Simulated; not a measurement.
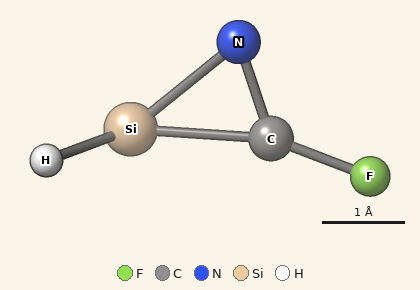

Fig. 1: The structure as given in the input (ball-and-stick view, seen on its broad side). Bond lengths as drawn: C–F 1.31 Å, C–N 1.27 Å, C–Si 1.76 Å, H–Si 1.47 Å and N–Si 1.77 Å.

# Run report: CHFNSi, geometry relaxation

System: CHFNSi, multiplicity 2.
Method: r2SCAN/def2-SVP, UKS.

Figures and captions count atoms from 1; the log counts them from 0 in places.

### What the program printed
```
The last accepted step is kept in runs//last_step.txt (removed where the run ends without a failure and the disk answers)
Functional definition: r2SCAN
  name "r2SCAN"
  parameter k0 = 0.174
  parameter k1 = 0.065
  parameter a1 = 4.9479
  exchange = r2scan_x(k0 = k0, k1 = k1, a1 = a1)
  correlation = r2scan_c
732 factors; their error is unknown
mean field evaluation 1: about -13118.1923 eV, gradient 3.7e1 eV
mean field evaluation 2: about -13061.5858 eV, gradient 9.4e1 eV
mean field evaluation 4: about -13124.4936 eV, gradient 7.4e0 eV
mean field evaluation 8: about -13124.7317 eV, gradient 1.2e-1 eV
mean field evaluation 16: about -13124.6696 eV, gradient 7.7e-4 eV
mean field -13124.66956989 eV, -482.3227104728 hartree, gradient 2.1e-5 eV, S^2 0.755618; 0 other end points of the search recorded, 0 dependent functions left out
the calculation of the forces begins
reference -13124.66957734 eV, -482.3227107466 hartree; 19, 18 occupied and 46, 47 virtual orbitals, 732 factors
relax step   1: F+E_penalty+E_count = -13124.66956989 eV  Δ(F+E_penalty+E_count) = +0.000e0 eV  max|allowed force component| = 1.309e0 eV/Å  Δτ_max = 0.0000 Å  (36 SCF iters, accepted)
these checks for a lower state are left out or cut short: starts, cluster_reference, orbital_swaps, neighbouring_geometries, increment
732 factors; their error is unknown
mean field -13124.71999759 eV, -482.3245636568 hartree, gradient 1.8e-5 eV, S^2 0.755888; 0 other end points of the search recorded, 0 dependent functions left out
the calculation of the forces begins
reference -13124.72000504 eV, -482.3245639306 hartree; 19, 18 occupied and 46, 47 virtual orbitals, 732 factors
relax step   2: F+E_penalty+E_count = -13124.71999759 eV  Δ(F+E_penalty+E_count) = -5.043e-2 eV  max|allowed force component| = 7.837e-1 eV/Å  Δτ_max = 0.0339 Å  (39 SCF iters, accepted)
these checks for a lower state are left out or cut short: starts, cluster_reference, orbital_swaps, neighbouring_geometries, increment
732 factors; their error is unknown
mean field evaluation 32: about -13124.7437 eV, gradient 1.4e-1 eV
mean field -13124.74377820 eV, -482.3254375781 hartree, gradient 1.3e-5 eV, S^2 0.756168; 0 other end points of the search recorded, 0 dependent functions left out
the calculation of the forces begins
reference -13124.74378563 eV, -482.3254378509 hartree; 19, 18 occupied and 46, 47 virtual orbitals, 732 factors
relax step   3: F+E_penalty+E_count = -13124.74377820 eV  Δ(F+E_penalty+E_count) = -2.378e-2 eV  max|allowed force component| = 2.360e-1 eV/Å  Δτ_max = 0.0383 Å  (40 SCF iters, accepted)
these checks for a lower state are left out or cut short: starts, cluster_reference, orbital_swaps, neighbouring_geometries, increment
732 factors; their error is unknown
mean field -13124.72361280 eV, -482.3246965133 hartree, gradient 1.9e-5 eV, S^2 0.756086; 0 other end points of the search recorded, 0 dependent functions left out
the calculation of the forces begins
reference -13124.72362022 eV, -482.3246967858 hartree; 19, 18 occupied and 46, 47 virtual orbitals, 732 factors
relax step   4: F+E_penalty+E_count = -13124.72361280 eV  Δ(F+E_penalty+E_count) = +2.017e-2 eV  max|allowed force component| = 1.505e0 eV/Å  Δτ_max = 0.0304 Å  (39 SCF iters, rejected (line search))
these checks for a lower state are left out or cut short: starts, cluster_reference, orbital_swaps, neighbouring_geometries, increment
732 factors; their error is unknown
mean field -13124.74608759 eV, -482.3255224466 hartree, gradient 1.9e-5 eV, S^2 0.756126; 0 other end points of the search recorded, 0 dependent functions left out
the calculation of the forces begins
reference -13124.74609501 eV, -482.3255227191 hartree; 19, 18 occupied and 46, 47 virtual orbitals, 732 factors
relax step   5: F+E_penalty+E_count = -13124.74608759 eV  Δ(F+E_penalty+E_count) = -2.309e-3 eV  max|allowed force component| = 5.693e-2 eV/Å  Δτ_max = 0.0115 Å  (40 SCF iters, accepted)
these checks for a lower state are left out or cut short: starts, cluster_reference, orbital_swaps, neighbouring_geometries, increment
732 factors; their error is unknown
mean field -13124.74639395 eV, -482.3255337050 hartree, gradient 1.8e-5 eV, S^2 0.756106; 0 other end points of the search recorded, 0 dependent functions left out
the calculation of the forces begins
reference -13124.74640136 eV, -482.3255339774 hartree; 19, 18 occupied and 46, 47 virtual orbitals, 732 factors
relax step   6: F+E_penalty+E_count = -13124.74639395 eV  Δ(F+E_penalty+E_count) = -3.064e-4 eV  max|allowed force component| = 1.967e-2 eV/Å  Δτ_max = 0.0060 Å  (40 SCF iters, accepted)
these checks for a lower state are left out or cut short: starts, cluster_reference, orbital_swaps, neighbouring_geometries, increment
732 factors; their error is unknown
mean field -13124.74639798 eV, -482.3255338532 hartree, gradient 2.7e-5 eV, S^2 0.756132; 0 other end points of the search recorded, 0 dependent functions left out
the calculation of the forces begins
reference -13124.74640539 eV, -482.3255341255 hartree; 19, 18 occupied and 46, 47 virtual orbitals, 732 factors
relax step   7: F+E_penalty+E_count = -13124.74639798 eV  Δ(F+E_penalty+E_count) = -4.033e-6 eV  max|allowed force component| = 1.950e-2 eV/Å  Δτ_max = 0.0019 Å  (33 SCF iters, accepted)
these checks for a lower state are left out or cut short: starts, cluster_reference, orbital_swaps, neighbouring_geometries, increment
732 factors; their error is unknown
mean field evaluation 64: about -13124.8084 eV, gradient 1.6e-1 eV
mean field -13124.74641455 eV, -482.3255344619 hartree, gradient 1.8e-5 eV, S^2 0.756124; 0 other end points of the search recorded, 0 dependent functions left out
the calculation of the forces begins
reference -13124.74642195 eV, -482.3255347342 hartree; 19, 18 occupied and 46, 47 virtual orbitals, 732 factors
relax step   8: F+E_penalty+E_count = -13124.74641455 eV  Δ(F+E_penalty+E_count) = -1.656e-5 eV  max|allowed force component| = 1.717e-3 eV/Å  Δτ_max = 0.0012 Å  (30 SCF iters, accepted)
```

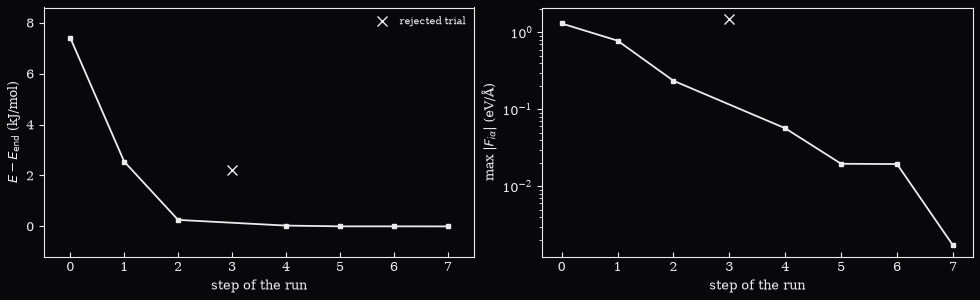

Fig. 2: Progress of the relaxation, step by step (the first geometry is step 0 here and step 1 in the log).

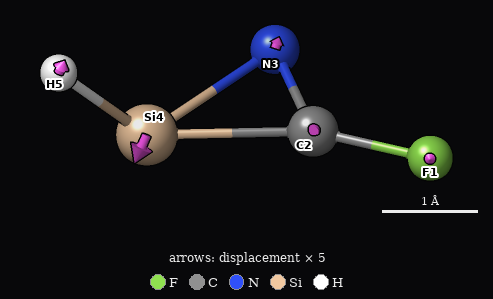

Fig. 3: The starting structure with the displacements as pink arrows, magnified 5 times (ball-and-stick view, seen at a tilt). The two geometries are laid on each other by the best rigid fit. The energy falls by 7.41 kJ/mol in 7 geometry steps. Largest force component: 1.3 eV/Å at the start, 0.0017 eV/Å at the end. The line search rejected the trial step at point 3 (counted from 0) and went back. Si4 moves most after the best rigid fit: 0.072 Å. Largest moves by element: Si 0.072 Å, H 0.036 Å, N 0.031 Å, C 0.023 Å, F 0.019 Å. Distances before and after: N3–Si4 1.774 → 1.845 Å, Si4–H5 1.469 → 1.508 Å, C2–Si4 1.756 → 1.792 Å, F1–C2 1.310 → 1.317 Å. Among the angles that change: N3–Si4–H5 120.9° → 114.9°, C2–Si4–H5 125.2° → 120.9°, F1–C2–Si4 162.2° → 158.8°. (Atoms are counted from 1 in the order of the input.)

```
732 factors; their error is unknown
mean field -13124.74641455 eV, -482.3255344619 hartree, gradient 1.8e-5 eV, S^2 0.756124; 1 other end points of the search recorded, 0 dependent functions left out
the calculation of the forces begins
reference -13124.74642195 eV, -482.3255347342 hartree; 19, 18 occupied and 46, 47 virtual orbitals, 732 factors
Total energy: -13124.74642195 eV, -482.3255347342 hartree
Atom 0 at     0.142030    -2.287444    -0.631337 Å, force     0.000076     0.000111    -0.000035 eV/Å
Atom 1 at     0.238739    -1.041347    -0.217390 Å, force     0.000984     0.000819     0.000908 eV/Å
Atom 2 at     1.259950    -0.403643     0.182899 Å, force    -0.001717    -0.000464    -0.000382 eV/Å
Atom 3 at    -0.268647     0.629883     0.183960 Å, force     0.000478    -0.000058    -0.000624 eV/Å
Atom 4 at    -0.804372     0.968450     1.552268 Å, force     0.000179    -0.000408     0.000133 eV/Å
Dipole moment:    -0.369854     0.289453     0.022487 e Å
```

### Trajectory as extended XYZ (Å, eV, eV/Å), 8 frames, from step=1 to step=8
```
5
Properties=species:S:1:pos:R:3:forces:R:3 step=1 energy=-13124.66957
F     0.1583   -2.2813   -0.6387   -0.0716  -0.2422  -0.0825
C     0.2166   -1.0437   -0.2121    0.1455  -0.6122  -0.0900
N     1.2403   -0.3917    0.1610    1.0046  -0.4817   0.0990
Si   -0.2339    0.5932    0.2348   -0.8904   1.3093  -0.6036
H    -0.8136    0.9894    1.5254   -0.1882   0.0268   0.6771
5
Properties=species:S:1:pos:R:3:forces:R:3 step=2 energy=-13124.72000
F     0.1555   -2.2875   -0.6320   -0.0724  -0.1022  -0.0410
C     0.2195   -1.0427   -0.2176    0.2277  -0.2864  -0.0195
N     1.2446   -0.3958    0.1688    0.5375  -0.3787   0.0261
Si   -0.2388    0.6147    0.2090   -0.6555   0.7837  -0.1768
H    -0.8131    0.9772    1.5422   -0.0373  -0.0164   0.2111
5
Properties=species:S:1:pos:R:3:forces:R:3 step=3 energy=-13124.74378
F     0.1508   -2.2913   -0.6254   -0.0871   0.0119  -0.0246
C     0.2266   -1.0401   -0.2226    0.2360   0.0697   0.0723
N     1.2521   -0.4037    0.1806   -0.0382  -0.0863  -0.0400
Si   -0.2564    0.6388    0.1851   -0.1096  -0.0136   0.0074
H    -0.8055    0.9622    1.5528   -0.0012   0.0183  -0.0152
5
Properties=species:S:1:pos:R:3:forces:R:3 step=4 energy=-13124.72361 accepted=F
F     0.1398   -2.2851   -0.6350    0.0607  -0.0118   0.0462
C     0.2494   -1.0436   -0.2028   -1.4296  -0.6146  -0.5794
N     1.2509   -0.4065    0.1714    1.5049   0.6623   0.5556
Si   -0.2619    0.6334    0.1861   -0.1926  -0.0513  -0.0248
H    -0.8105    0.9677    1.5508    0.0566   0.0154   0.0025
5
Properties=species:S:1:pos:R:3:forces:R:3 step=5 energy=-13124.74609
F     0.1468   -2.2899   -0.6316   -0.0335   0.0200  -0.0018
C     0.2354   -1.0421   -0.2190   -0.0087  -0.0133  -0.0018
N     1.2567   -0.4053    0.1813    0.0569   0.0332   0.0250
Si   -0.2657    0.6323    0.1864   -0.0199  -0.0347  -0.0190
H    -0.8055    0.9709    1.5534    0.0051  -0.0053  -0.0024
5
Properties=species:S:1:pos:R:3:forces:R:3 step=6 energy=-13124.74639
F     0.1413   -2.2874   -0.6309    0.0104   0.0006  -0.0008
C     0.2393   -1.0412   -0.2179   -0.0089   0.0107   0.0072
N     1.2596   -0.4028    0.1837    0.0088  -0.0197  -0.0066
Si   -0.2687    0.6298    0.1834   -0.0090   0.0072   0.0001
H    -0.8038    0.9676    1.5521   -0.0013   0.0013   0.0000
5
Properties=species:S:1:pos:R:3:forces:R:3 step=7 energy=-13124.74640
F     0.1425   -2.2872   -0.6320   -0.0060   0.0052   0.0055
C     0.2382   -1.0414   -0.2163    0.0154  -0.0195  -0.0128
N     1.2599   -0.4039    0.1830   -0.0113   0.0073   0.0004
Si   -0.2691    0.6297    0.1836    0.0035   0.0061   0.0075
H    -0.8039    0.9686    1.5521   -0.0015   0.0008  -0.0006
5
Properties=species:S:1:pos:R:3:forces:R:3 step=8 energy=-13124.74641
F     0.1420   -2.2874   -0.6313    0.0001   0.0001   0.0000
C     0.2387   -1.0413   -0.2174    0.0010   0.0008   0.0009
N     1.2599   -0.4036    0.1829   -0.0017  -0.0005  -0.0004
Si   -0.2686    0.6299    0.1840    0.0005  -0.0001  -0.0006
H    -0.8044    0.9685    1.5523    0.0002  -0.0004   0.0001
```

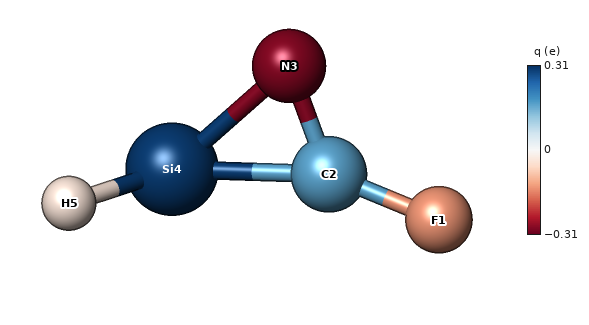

Fig. 4: Mulliken charges, as the colour of each atom (ball-and-stick view, seen on its broad side; atoms are numbered from 1 in the order of the input). By element: F −0.14, C +0.17, N −0.29, Si +0.29 and H −0.04 e.

This output came from the following input.

### The input
```yaml
crystal:
  periodic: [false, false, false]
  atoms:
    - {symbol: F, position_ang: [0.158300, -2.281300, -0.638700]}
    - {symbol: C, position_ang: [0.216600, -1.043700, -0.212100]}
    - {symbol: "N", position_ang: [1.240300, -0.391700, 0.161000]}
    - {symbol: Si, position_ang: [-0.233900, 0.593200, 0.234800]}
    - {symbol: H, position_ang: [-0.813600, 0.989400, 1.525400]}
basis:
  gaussian: {orbitals: def2-SVP}
magnetization: {spin_polarized: true, initial_magnetization: 1}
hamiltonian: {xc: r2scan}
relax: {}
```

Launched with:
```bash
dft run job.yaml --threads 1 --pin off --max-ram 3480MiB --events-out events.jsonl --progress --plain --runs-dir runs
```

### Results in brief

| quantity | value |
| --- | --- |
| outcome | converged |
| total energy | −482.325535 hartree |
| basis functions | 65 |
| largest force | 0.002 eV/Å |
| ⟨S²⟩ | 0.756 |
| SCF solution under orbital rotations | stable |
| dipole moment | 2.26 D |
| hardware | 1 thread of Arm Neoverse V1, 24 GiB of memory available, shared host |
| wall time | 47 s |
| peak memory | 0.2 GiB |
